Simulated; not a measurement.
**Molecular dynamics, with input and output: CH$_{5}$BClN (part 1 of 3)**

System: CH$_{5}$BClN.
Method: RKS PBE/STO-3G.

It belongs to a series of runs on one base structure; here: dynamics from the start. Figures and captions count atoms from 1; the log counts them from 0 in places.

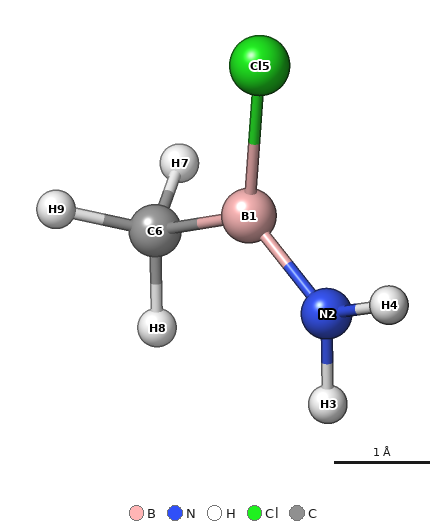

Fig. 1: The input geometry (ball-and-stick view, seen at a tilt; atoms are numbered from 1 in the order of the input). Bond lengths as drawn: B–C 1.58 Å, B–Cl 1.81 Å, B–N 1.40 Å, C–H 1.11 Å and H–N 1.05 Å.

## Input
```yaml
crystal:
  periodic: [false, false, false]
  atoms:
    - { symbol: B, position_ang: [-0.032178, -0.087613, 0.066971] }
    - { symbol: "N", position_ang: [0.025321, 0.178604, 1.435452] }
    - { symbol: H, position_ang: [-0.817707, 0.424236, 2.004701] }
    - { symbol: H, position_ang: [0.907553, 0.159314, 1.999026] }
    - { symbol: Cl, position_ang: [1.538987, -0.488402, -0.747137] }
    - { symbol: C, position_ang: [-1.375759, -0.05064, -0.7661] }
    - { symbol: H, position_ang: [-1.587695, -1.037565, -1.221308] }
    - { symbol: H, position_ang: [-2.24606, 0.230021, -0.145312] }
    - { symbol: H, position_ang: [-1.306763, 0.672045, -1.601993] }
basis:
  gaussian: { orbitals: STO-3G }
hamiltonian:
  xc: pbe
md:
  timestep: 1.0
  n_steps: 100
  ensemble: nvt_nose_hoover
  temperature: 300.0
  initial_velocities: maxwell_boltzmann
  seed: 133583
  nose_hoover: { tau: 20.0, chain_length: 1 }
  masses: [{ species: H, mass: 3.016 }]
```

Hardware: 1 thread of Arm Neoverse V1, 24 GiB of memory available, shared host.

Launch command:
```bash
dft run input.yaml --threads 1 --pin off --max-ram 2048MiB --backend cpu --events-out ev --progress --plain --runs-dir out
```

## Output
```
Engine: dft, aarch64-unknown-linux-gnu
Functional definition: PBE
  parameter kappa = 0.804
  parameter beta = 0.06672455060314922
  exchange = pbe_x(kappa = kappa, mu = beta*pi^2/3)
  correlation = pbe_c(beta = beta)
410 factors; integrals over basis functions are off by at most 1.2e-5 eV
mean field evaluation 1: about -15622.1567 eV, gradient 1.6e1 eV
mean field evaluation 2: about -15620.9437 eV, gradient 2.7e1 eV
mean field evaluation 4: about -15623.0158 eV, gradient 1.0e0 eV
mean field evaluation 8: about -15622.9277 eV, gradient 1.9e-2 eV
mean field -15622.92774461 eV, -574.1320050135 hartree, gradient 5.9e-6 eV, S^2 0.000000; 0 other end points of the search recorded, 0 dependent functions left out
the calculation of the forces begins
reference -15622.92776769 eV, -574.1320058618 hartree; 20, 20 occupied and 9, 9 virtual orbitals, 410 factors
md step     0: t =     0.00 fs  T =   300.0 K  F+E_penalty+E_count = -15622.92774461 eV  E_kin = 0.271446 eV  conserved = -15622.65629861 eV  (22 SCF iters)
these checks for a lower state are left out or cut short: starts, cluster_reference, orbital_swaps, neighbouring_geometries, increment
410 factors; integrals over basis functions are off by at most 1.2e-5 eV
mean field evaluation 16: about -15623.0033 eV, gradient 1.8e-3 eV
mean field -15622.91173663 eV, -574.1314167311 hartree, gradient 5.6e-6 eV, S^2 0.000000; 0 other end points of the search recorded, 0 dependent functions left out
the calculation of the forces begins
reference -15622.91175974 eV, -574.1314175805 hartree; 20, 20 occupied and 9, 9 virtual orbitals, 410 factors
md step     1: t =     1.00 fs  T =   282.8 K  F+E_penalty+E_count = -15622.91173663 eV  E_kin = 0.255882 eV  conserved = -15622.65586408 eV  (25 SCF iters)
[... from here on the SCF iterations and repeated set-up lines of each step are left out, up to the last step ...]
md step     2: t =     2.00 fs  T =   240.1 K  F+E_penalty+E_count = -15622.87176014 eV  E_kin = 0.217287 eV  conserved = -15622.65456813 eV  (25 SCF iters)
md step     3: t =     3.00 fs  T =   193.2 K  F+E_penalty+E_count = -15622.82770715 eV  E_kin = 0.174812 eV  conserved = -15622.65325387 eV  (25 SCF iters)
md step     4: t =     4.00 fs  T =   162.9 K  F+E_penalty+E_count = -15622.79939354 eV  E_kin = 0.147352 eV  conserved = -15622.65289673 eV  (25 SCF iters)
md step     5: t =     5.00 fs  T =   155.1 K  F+E_penalty+E_count = -15622.79237166 eV  E_kin = 0.140371 eV  conserved = -15622.65362622 eV  (25 SCF iters)
md step     6: t =     6.00 fs  T =   159.1 K  F+E_penalty+E_count = -15622.79590861 eV  E_kin = 0.143997 eV  conserved = -15622.65464006 eV  (25 SCF iters)
md step     7: t =     7.00 fs  T =   158.5 K  F+E_penalty+E_count = -15622.79436421 eV  E_kin = 0.143436 eV  conserved = -15622.65511002 eV  (26 SCF iters)
md step     8: t =     8.00 fs  T =   144.4 K  F+E_penalty+E_count = -15622.77962953 eV  E_kin = 0.130696 eV  conserved = -15622.65482402 eV  (25 SCF iters)
md step     9: t =     9.00 fs  T =   120.1 K  F+E_penalty+E_count = -15622.75501786 eV  E_kin = 0.108633 eV  conserved = -15622.65407671 eV  (25 SCF iters)
md step    10: t =    10.00 fs  T =    96.7 K  F+E_penalty+E_count = -15622.73133625 eV  E_kin = 0.087484 eV  conserved = -15622.65331214 eV  (25 SCF iters)
md step    11: t =    11.00 fs  T =    86.7 K  F+E_penalty+E_count = -15622.72014618 eV  E_kin = 0.078482 eV  conserved = -15622.65290180 eV  (25 SCF iters)
md step    12: t =    12.00 fs  T =    97.4 K  F+E_penalty+E_count = -15622.72782471 eV  E_kin = 0.088102 eV  conserved = -15622.65304302 eV  (25 SCF iters)
md step    13: t =    13.00 fs  T =   126.8 K  F+E_penalty+E_count = -15622.75225318 eV  E_kin = 0.114748 eV  conserved = -15622.65370466 eV  (25 SCF iters)
md step    14: t =    14.00 fs  T =   164.4 K  F+E_penalty+E_count = -15622.78309126 eV  E_kin = 0.148783 eV  conserved = -15622.65462441 eV  (25 SCF iters)
md step    15: t =    15.00 fs  T =   194.7 K  F+E_penalty+E_count = -15622.80575323 eV  E_kin = 0.176137 eV  conserved = -15622.65537117 eV  (25 SCF iters)
md step    16: t =    16.00 fs  T =   204.3 K  F+E_penalty+E_count = -15622.80818992 eV  E_kin = 0.184840 eV  conserved = -15622.65546976 eV  (26 SCF iters)
md step    17: t =    17.00 fs  T =   190.6 K  F+E_penalty+E_count = -15622.78836944 eV  E_kin = 0.172425 eV  conserved = -15622.65465671 eV  (23 SCF iters)
md step    18: t =    18.00 fs  T =   165.7 K  F+E_penalty+E_count = -15622.75821400 eV  E_kin = 0.149903 eV  conserved = -15622.65326704 eV  (25 SCF iters)
md step    19: t =    19.00 fs  T =   151.3 K  F+E_penalty+E_count = -15622.73832606 eV  E_kin = 0.136858 eV  conserved = -15622.65229652 eV  (25 SCF iters)
md step    20: t =    20.00 fs  T =   163.1 K  F+E_penalty+E_count = -15622.74318079 eV  E_kin = 0.147585 eV  conserved = -15622.65259601 eV  (26 SCF iters)
md step    21: t =    21.00 fs  T =   197.9 K  F+E_penalty+E_count = -15622.76847976 eV  E_kin = 0.179043 eV  conserved = -15622.65388814 eV  (25 SCF iters)
md step    22: t =    22.00 fs  T =   235.5 K  F+E_penalty+E_count = -15622.79438879 eV  E_kin = 0.213081 eV  conserved = -15622.65503509 eV  (25 SCF iters)
md step    23: t =    23.00 fs  T =   255.3 K  F+E_penalty+E_count = -15622.80168138 eV  E_kin = 0.230956 eV  conserved = -15622.65520526 eV  (26 SCF iters)
md step    24: t =    24.00 fs  T =   250.0 K  F+E_penalty+E_count = -15622.78486768 eV  E_kin = 0.226186 eV  conserved = -15622.65441906 eV  (26 SCF iters)
md step    25: t =    25.00 fs  T =   228.4 K  F+E_penalty+E_count = -15622.75333168 eV  E_kin = 0.206672 eV  conserved = -15622.65324614 eV  (26 SCF iters)
md step    26: t =    26.00 fs  T =   207.6 K  F+E_penalty+E_count = -15622.72350435 eV  E_kin = 0.187874 eV  conserved = -15622.65233926 eV  (25 SCF iters)
md step    27: t =    27.00 fs  T =   202.5 K  F+E_penalty+E_count = -15622.70881595 eV  E_kin = 0.183201 eV  conserved = -15622.65212154 eV  (25 SCF iters)
md step    28: t =    28.00 fs  T =   217.5 K  F+E_penalty+E_count = -15622.71262248 eV  E_kin = 0.196833 eV  conserved = -15622.65262784 eV  (26 SCF iters)
md step    29: t =    29.00 fs  T =   245.2 K  F+E_penalty+E_count = -15622.72690598 eV  E_kin = 0.221864 eV  conserved = -15622.65354347 eV  (26 SCF iters)
md step    30: t =    30.00 fs  T =   269.5 K  F+E_penalty+E_count = -15622.73655821 eV  E_kin = 0.243855 eV  conserved = -15622.65439278 eV  (24 SCF iters)
md step    31: t =    31.00 fs  T =   273.9 K  F+E_penalty+E_count = -15622.72674538 eV  E_kin = 0.247800 eV  conserved = -15622.65469852 eV  (25 SCF iters)
md step    32: t =    32.00 fs  T =   250.0 K  F+E_penalty+E_count = -15622.69084438 eV  E_kin = 0.226196 eV  conserved = -15622.65408589 eV  (25 SCF iters)
md step    33: t =    33.00 fs  T =   205.2 K  F+E_penalty+E_count = -15622.63669719 eV  E_kin = 0.185653 eV  conserved = -15622.65255615 eV  (24 SCF iters)
md step    34: t =    34.00 fs  T =   162.7 K  F+E_penalty+E_count = -15622.58654260 eV  E_kin = 0.147186 eV  conserved = -15622.65088614 eV  (24 SCF iters)
md step    35: t =    35.00 fs  T =   149.2 K  F+E_penalty+E_count = -15622.56507620 eV  E_kin = 0.135021 eV  conserved = -15622.65038735 eV  (25 SCF iters)
md step    36: t =    36.00 fs  T =   174.7 K  F+E_penalty+E_count = -15622.57983271 eV  E_kin = 0.158048 eV  conserved = -15622.65160710 eV  (23 SCF iters)
md step    37: t =    37.00 fs  T =   221.7 K  F+E_penalty+E_count = -15622.61232607 eV  E_kin = 0.200634 eV  conserved = -15622.65348944 eV  (24 SCF iters)
md step    38: t =    38.00 fs  T =   259.0 K  F+E_penalty+E_count = -15622.63212031 eV  E_kin = 0.234320 eV  conserved = -15622.65441085 eV  (24 SCF iters)
md step    39: t =    39.00 fs  T =   265.3 K  F+E_penalty+E_count = -15622.62079589 eV  E_kin = 0.240066 eV  conserved = -15622.65369046 eV  (24 SCF iters)
md step    40: t =    40.00 fs  T =   244.6 K  F+E_penalty+E_count = -15622.58414330 eV  E_kin = 0.221282 eV  conserved = -15622.65188058 eV  (24 SCF iters)
md step    41: t =    41.00 fs  T =   220.7 K  F+E_penalty+E_count = -15622.54596744 eV  E_kin = 0.199696 eV  conserved = -15622.65014016 eV  (24 SCF iters)
md step    42: t =    42.00 fs  T =   220.9 K  F+E_penalty+E_count = -15622.53119000 eV  E_kin = 0.199918 eV  conserved = -15622.64948067 eV  (23 SCF iters)
md step    43: t =    43.00 fs  T =   258.2 K  F+E_penalty+E_count = -15622.54977304 eV  E_kin = 0.233638 eV  conserved = -15622.65015325 eV  (24 SCF iters)
md step    44: t =    44.00 fs  T =   324.0 K  F+E_penalty+E_count = -15622.59130239 eV  E_kin = 0.293163 eV  conserved = -15622.65152096 eV  (24 SCF iters)
md step    45: t =    45.00 fs  T =   395.0 K  F+E_penalty+E_count = -15622.63292555 eV  E_kin = 0.357432 eV  conserved = -15622.65265717 eV  (25 SCF iters)
md step    46: t =    46.00 fs  T =   447.1 K  F+E_penalty+E_count = -15622.65306376 eV  E_kin = 0.404511 eV  conserved = -15622.65300390 eV  (24 SCF iters)
md step    47: t =    47.00 fs  T =   466.6 K  F+E_penalty+E_count = -15622.64146209 eV  E_kin = 0.422198 eV  conserved = -15622.65236741 eV  (25 SCF iters)
md step    48: t =    48.00 fs  T =   458.1 K  F+E_penalty+E_count = -15622.60413460 eV  E_kin = 0.414459 eV  conserved = -15622.65066058 eV  (26 SCF iters)
md step    49: t =    49.00 fs  T =   446.5 K  F+E_penalty+E_count = -15622.56509643 eV  E_kin = 0.403963 eV  conserved = -15622.64831660 eV  (26 SCF iters)
md step    50: t =    50.00 fs  T =   468.8 K  F+E_penalty+E_count = -15622.55848891 eV  E_kin = 0.424135 eV  conserved = -15622.64697883 eV  (26 SCF iters)
md step    51: t =    51.00 fs  T =   546.0 K  F+E_penalty+E_count = -15622.60299498 eV  E_kin = 0.494024 eV  conserved = -15622.64842206 eV  (25 SCF iters)
md step    52: t =    52.00 fs  T =   654.8 K  F+E_penalty+E_count = -15622.67554184 eV  E_kin = 0.592476 eV  conserved = -15622.65197632 eV  (25 SCF iters)
md step    53: t =    53.00 fs  T =   734.5 K  F+E_penalty+E_count = -15622.71991033 eV  E_kin = 0.664560 eV  conserved = -15622.65470382 eV  (24 SCF iters)
md step    54: t =    54.00 fs  T =   731.3 K  F+E_penalty+E_count = -15622.68935120 eV  E_kin = 0.661739 eV  conserved = -15622.65448289 eV  (24 SCF iters)
md step    55: t =    55.00 fs  T =   638.5 K  F+E_penalty+E_count = -15622.58097065 eV  E_kin = 0.577741 eV  conserved = -15622.65154256 eV  (22 SCF iters)
md step    56: t =    56.00 fs  T =   498.8 K  F+E_penalty+E_count = -15622.43567234 eV  E_kin = 0.451310 eV  conserved = -15622.64763235 eV  (24 SCF iters)
md step    57: t =    57.00 fs  T =   376.4 K  F+E_penalty+E_count = -15622.31201293 eV  E_kin = 0.340610 eV  conserved = -15622.64482700 eV  (25 SCF iters)
md step    58: t =    58.00 fs  T =   320.0 K  F+E_penalty+E_count = -15622.25306927 eV  E_kin = 0.289565 eV  conserved = -15622.64453694 eV  (26 SCF iters)
md step    59: t =    59.00 fs  T =   337.5 K  F+E_penalty+E_count = -15622.26383410 eV  E_kin = 0.305342 eV  conserved = -15622.64655235 eV  (26 SCF iters)
md step    60: t =    60.00 fs  T =   397.6 K  F+E_penalty+E_count = -15622.31329931 eV  E_kin = 0.359749 eV  conserved = -15622.64922062 eV  (26 SCF iters)
md step    61: t =    61.00 fs  T =   454.5 K  F+E_penalty+E_count = -15622.35837052 eV  E_kin = 0.411245 eV  conserved = -15622.65099224 eV  (26 SCF iters)
md step    62: t =    62.00 fs  T =   474.1 K  F+E_penalty+E_count = -15622.36845980 eV  E_kin = 0.428961 eV  conserved = -15622.65125974 eV  (26 SCF iters)
md step    63: t =    63.00 fs  T =   448.8 K  F+E_penalty+E_count = -15622.33751762 eV  E_kin = 0.406087 eV  conserved = -15622.64987974 eV  (25 SCF iters)
md step    64: t =    64.00 fs  T =   402.3 K  F+E_penalty+E_count = -15622.28734833 eV  E_kin = 0.364008 eV  conserved = -15622.64702126 eV  (26 SCF iters)
md step    65: t =    65.00 fs  T =   383.2 K  F+E_penalty+E_count = -15622.26293836 eV  E_kin = 0.346717 eV  conserved = -15622.64409762 eV  (25 SCF iters)
md step    66: t =    66.00 fs  T =   438.2 K  F+E_penalty+E_count = -15622.30853732 eV  E_kin = 0.396464 eV  conserved = -15622.64374683 eV  (26 SCF iters)
md step    67: t =    67.00 fs  T =   571.1 K  F+E_penalty+E_count = -15622.42861721 eV  E_kin = 0.516734 eV  conserved = -15622.64706101 eV  (25 SCF iters)
md step    68: t =    68.00 fs  T =   727.1 K  F+E_penalty+E_count = -15622.57270986 eV  E_kin = 0.657906 eV  conserved = -15622.65176994 eV  (25 SCF iters)
md step    69: t =    69.00 fs  T =   826.7 K  F+E_penalty+E_count = -15622.66845594 eV  E_kin = 0.747981 eV  conserved = -15622.65468697 eV  (25 SCF iters)
md step    70: t =    70.00 fs  T =   819.2 K  F+E_penalty+E_count = -15622.67055100 eV  E_kin = 0.741188 eV  conserved = -15622.65438005 eV  (25 SCF iters)
md step    71: t =    71.00 fs  T =   712.5 K  F+E_penalty+E_count = -15622.58529046 eV  E_kin = 0.644706 eV  conserved = -15622.65127672 eV  (25 SCF iters)
md step    72: t =    72.00 fs  T =   565.7 K  F+E_penalty+E_count = -15622.46405875 eV  E_kin = 0.511891 eV  conserved = -15622.64700183 eV  (24 SCF iters)
md step    73: t =    73.00 fs  T =   455.0 K  F+E_penalty+E_count = -15622.37550644 eV  E_kin = 0.411653 eV  conserved = -15622.64391996 eV  (23 SCF iters)
md step    74: t =    74.00 fs  T =   430.5 K  F+E_penalty+E_count = -15622.36743676 eV  E_kin = 0.389483 eV  conserved = -15622.64406647 eV  (26 SCF iters)
md step    75: t =    75.00 fs  T =   486.9 K  F+E_penalty+E_count = -15622.43730175 eV  E_kin = 0.440599 eV  conserved = -15622.64734690 eV  (25 SCF iters)
md step    76: t =    76.00 fs  T =   570.0 K  F+E_penalty+E_count = -15622.53581639 eV  E_kin = 0.515734 eV  conserved = -15622.65136246 eV  (26 SCF iters)
md step    77: t =    77.00 fs  T =   615.7 K  F+E_penalty+E_count = -15622.60361865 eV  E_kin = 0.557123 eV  conserved = -15622.65369237 eV  (24 SCF iters)
md step    78: t =    78.00 fs  T =   591.4 K  F+E_penalty+E_count = -15622.60858183 eV  E_kin = 0.535068 eV  conserved = -15622.65345167 eV  (25 SCF iters)
md step    79: t =    79.00 fs  T =   510.0 K  F+E_penalty+E_count = -15622.55978329 eV  E_kin = 0.461471 eV  conserved = -15622.65106702 eV  (24 SCF iters)
md step    80: t =    80.00 fs  T =   419.1 K  F+E_penalty+E_count = -15622.49886246 eV  E_kin = 0.379203 eV  conserved = -15622.64803107 eV  (24 SCF iters)
md step    81: t =    81.00 fs  T =   369.9 K  F+E_penalty+E_count = -15622.47434214 eV  E_kin = 0.334727 eV  conserved = -15622.64651977 eV  (24 SCF iters)
md step    82: t =    82.00 fs  T =   383.6 K  F+E_penalty+E_count = -15622.50894170 eV  E_kin = 0.347120 eV  conserved = -15622.64774726 eV  (24 SCF iters)
md step    83: t =    83.00 fs  T =   437.3 K  F+E_penalty+E_count = -15622.58392479 eV  E_kin = 0.395668 eV  conserved = -15622.65074968 eV  (24 SCF iters)
md step    84: t =    84.00 fs  T =   482.9 K  F+E_penalty+E_count = -15622.65518199 eV  E_kin = 0.436929 eV  conserved = -15622.65353128 eV  (24 SCF iters)
md step    85: t =    85.00 fs  T =   480.5 K  F+E_penalty+E_count = -15622.68397856 eV  E_kin = 0.434738 eV  conserved = -15622.65477754 eV  (24 SCF iters)
md step    86: t =    86.00 fs  T =   419.7 K  F+E_penalty+E_count = -15622.65734316 eV  E_kin = 0.379735 eV  conserved = -15622.65423138 eV  (24 SCF iters)
md step    87: t =    87.00 fs  T =   321.6 K  F+E_penalty+E_count = -15622.59110569 eV  E_kin = 0.290950 eV  conserved = -15622.65236133 eV  (24 SCF iters)
md step    88: t =    88.00 fs  T =   225.9 K  F+E_penalty+E_count = -15622.52040974 eV  E_kin = 0.204371 eV  conserved = -15622.65012694 eV  (24 SCF iters)
md step    89: t =    89.00 fs  T =   171.5 K  F+E_penalty+E_count = -15622.48285754 eV  E_kin = 0.155199 eV  conserved = -15622.64878727 eV  (24 SCF iters)
md step    90: t =    90.00 fs  T =   176.5 K  F+E_penalty+E_count = -15622.49902275 eV  E_kin = 0.159717 eV  conserved = -15622.64938365 eV  (24 SCF iters)
md step    91: t =    91.00 fs  T =   226.3 K  F+E_penalty+E_count = -15622.55892422 eV  E_kin = 0.204762 eV  conserved = -15622.65179078 eV  (24 SCF iters)
md step    92: t =    92.00 fs  T =   281.3 K  F+E_penalty+E_count = -15622.62676145 eV  E_kin = 0.254517 eV  conserved = -15622.65446062 eV  (21 SCF iters)
md step    93: t =    93.00 fs  T =   302.9 K  F+E_penalty+E_count = -15622.66513396 eV  E_kin = 0.274060 eV  conserved = -15622.65566680 eV  (24 SCF iters)
md step    94: t =    94.00 fs  T =   279.2 K  F+E_penalty+E_count = -15622.66034410 eV  E_kin = 0.252585 eV  conserved = -15622.65482778 eV  (25 SCF iters)
md step    95: t =    95.00 fs  T =   230.7 K  F+E_penalty+E_count = -15622.62966973 eV  E_kin = 0.208735 eV  conserved = -15622.65275594 eV  (25 SCF iters)
md step    96: t =    96.00 fs  T =   194.0 K  F+E_penalty+E_count = -15622.60728716 eV  E_kin = 0.175541 eV  conserved = -15622.65108041 eV  (26 SCF iters)
md step    97: t =    97.00 fs  T =   194.9 K  F+E_penalty+E_count = -15622.61924083 eV  E_kin = 0.176360 eV  conserved = -15622.65106639 eV  (26 SCF iters)
md step    98: t =    98.00 fs  T =   231.4 K  F+E_penalty+E_count = -15622.66571027 eV  E_kin = 0.209393 eV  conserved = -15622.65259643 eV  (25 SCF iters)
md step    99: t =    99.00 fs  T =   278.3 K  F+E_penalty+E_count = -15622.72404718 eV  E_kin = 0.251856 eV  conserved = -15622.65448506 eV  (26 SCF iters)
these checks for a lower state are left out or cut short: starts, cluster_reference, orbital_swaps, neighbouring_geometries, increment
410 factors; integrals over basis functions are off by at most 1.7e-5 eV
mean field -15622.76700648 eV, -574.1260979963 hartree, gradient 5.0e-6 eV, S^2 0.000000; 0 other end points of the search recorded, 0 dependent functions left out
the calculation of the forces begins
reference -15622.76702966 eV, -574.1260988482 hartree; 20, 20 occupied and 9, 9 virtual orbitals, 410 factors
410 factors; integrals over basis functions are off by at most 1.7e-5 eV
mean field evaluation 800: about -15622.7670 eV, gradient 2.2e-2 eV
mean field -15622.76700648 eV, -574.1260979963 hartree, gradient 5.0e-6 eV, S^2 0.000000; 1 other end points of the search recorded, 0 dependent functions left out
the calculation of the forces begins
reference -15622.76702966 eV, -574.1260988482 hartree; 20, 20 occupied and 9, 9 virtual orbitals, 410 factors
md step   100: t =   100.00 fs  T =   306.9 K  F+E_penalty+E_count = -15622.76700648 eV  E_kin = 0.277697 eV  conserved = -15622.65565785 eV  (22 SCF iters)
```

Time and hardware: the PBE/STO-3G dynamics run behind this (9 atoms in its input) took 2.2 min (wall time) on one thread of Arm Neoverse V1. The machine was shared, and the program was a development build.
